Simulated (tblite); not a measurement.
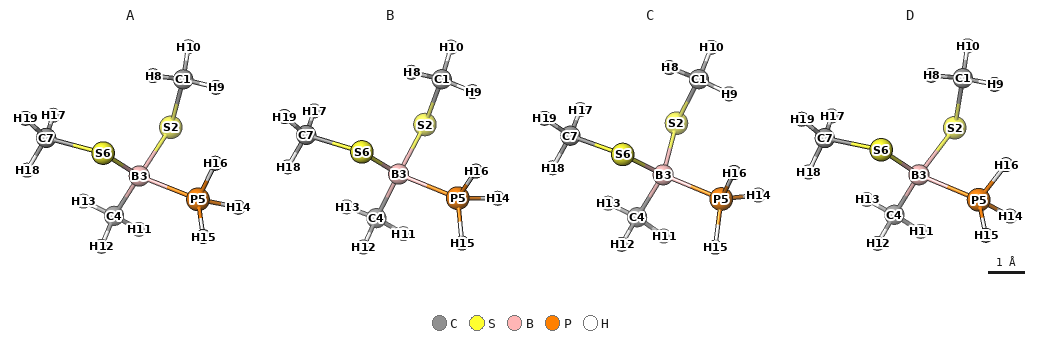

4 geometries from one relaxation of C$_{3}$H$_{12}$BPS$_{2}$, in shuffled order. A ball-and-stick model, seen face on.

Computed with tblite 0.8.0, GFN2-xTB geometry optimisation, gas phase. 

Put them in the order of the run, from the start to the converged end.

C, B, A, D. They are steps 0, 40, 63, 132, at +12.0 kcal/mol, +1.39 kcal/mol, +0.59 kcal/mol relative to the last. H15 moves most after the best rigid fit: 0.78 Å. Largest moves by element: H 0.78 Å, S 0.54 Å, C 0.18 Å, B 0.12 Å, P 0.08 Å. Some distances before and after: S2–P5 3.134 → 2.804 Å, B3–P5 1.895 → 1.964 Å, P5–H14 1.418 → 1.375 Å, P5–H16 1.412 → 1.376 Å. Bond angles that change, for instance: B3–P5–H15 109.6° → 130.4°, S2–B3–P5 110.2° → 91.4°, H15–P5–H16 108.9° → 97.0°. Among other motions, groups turn about C1–S2 by about 30°, B3–P5 by about 30°. After 132 geometry steps the energy has fallen by 12.0 kcal/mol. The run took 1.9 s on 1 thread of Arm Neoverse N1 (shared host).
